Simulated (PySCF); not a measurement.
# CaH (SMILES [CaH]): USVWN5/STO-3G

What is the energy change on altering one bond length of CaH at USVWN5/STO-3G? 

Program for the calculation: PySCF 2.14.0.

11 further runs of the same task are left out: 11 set aside as unsound or not needed.

## 1. The system as given

CaH: 2 atoms, total charge 0, spin state doublet. As SMILES, `[CaH]`. The shape comes from GFN2-xTB, which is rough for such elements, and wasn't checked as a minimum.

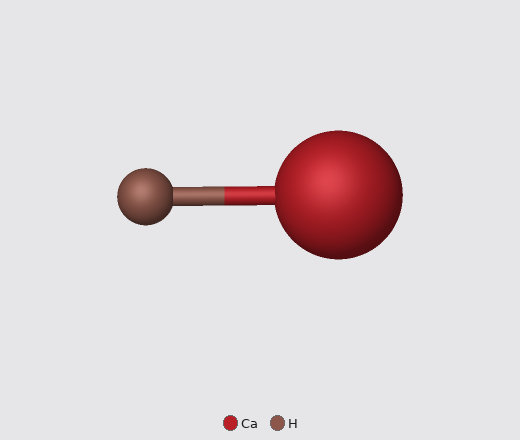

Viewed from a chosen angle; calcium red, hydrogen brown.

## 2. The energy at USVWN5/STO-3G

Input file job.py:

```python
from pyscf import gto, dft

mol = gto.Mole()
mol.atom = [
    ('Ca', (0.000000, 0.000000, 0.000000)),
    ('H', (0.000000, 0.000000, 2.029880)),
]
mol.verbose = 3
mol.basis = 'sto-3g'
mol.charge = 0
mol.max_memory = 1860
mol.spin = 1
mol.build()

calc0 = dft.UKS(mol)
calc0.xc = 'svwn'
calc0.grids.level = 5
calc0.conv_tol = 1e-10
calc0.kernel()
if not calc0.converged:
    calc0 = calc0.newton().run(calc0.mo_coeff, calc0.mo_occ)

etot = calc0.e_tot
print('E(%s) = %.9f' % ('SVWN5', etot))
```

The run is started by

```sh
OMP_NUM_THREADS=1 python job.py
```

Log:

```text
converged SCF energy = -669.326691453446  <S^2> = 0.75292258  2S+1 = 2.0029204
E(SVWN5) = -669.326691453
```

It took 1 s on 1 thread of Intel Xeon Platinum 8488C (Sapphire Rapids), shared host; peak memory 0.13 GiB.

## 3. The distorted shape at the same level

Input file calc.py:

```python
from pyscf import gto, dft

mol = gto.Mole()
mol.atom = [
    ('Ca', (0.000000, 0.000000, -3.653820)),
    ('H', (0.000000, 0.000000, 2.029880)),
]
mol.basis = 'sto-3g'
mol.max_memory = 1860
mol.spin = 1
mol.verbose = 3
mol.build()

mf = dft.UKS(mol)
mf.xc = 'svwn'
mf.conv_tol = 1e-10
mf.grids.level = 5
mf.kernel()
if not mf.converged:
    mf = mf.newton().run(mf.mo_coeff, mf.mo_occ)

etot = mf.e_tot
print(f'total energy: {etot:.8f} hartree')
```

The run is started by

```sh
OMP_NUM_THREADS=1 python calc.py
```

Log:

```text
converged SCF energy = -669.26285773771  <S^2> = 0.75000001  2S+1 = 2
total energy: -669.26285774 hartree
```

Run time: 0.88 s. Hardware: 1 thread of Intel Xeon Platinum 8488C (Sapphire Rapids), shared host; peak memory 0.13 GiB.

## 4. What came out

At USVWN5/STO-3G:

```
                                                          quantity          value
                                         first shape: total energy  -669.32669 Eh
                                        first shape: dipole moment         1.20 D
                   first shape: HOMO energy (highest over α and β)       -1.63 eV
                    first shape: LUMO energy (lowest over α and β)       -0.57 eV
                                                 first shape: ⟨S²⟩          0.753
                                     distorted shape: total energy  -669.26286 Eh
                                    distorted shape: dipole moment         0.00 D
               distorted shape: HOMO energy (highest over α and β)       -2.55 eV
                distorted shape: LUMO energy (lowest over α and β)        1.41 eV
                                             distorted shape: ⟨S²⟩          0.750
energy change with the Ca1–H2 bond stretched from 2.030 to 5.684 Å       1.737 eV
```

**Reading.** With the Ca1–H2 bond stretched from 2.030 to 5.684 Å the energy rises by 1.74 eV (40 kcal/mol). The first shape isn't relaxed at this level, so the change isn't measured from a minimum. The minimal basis adds a large error of its own.
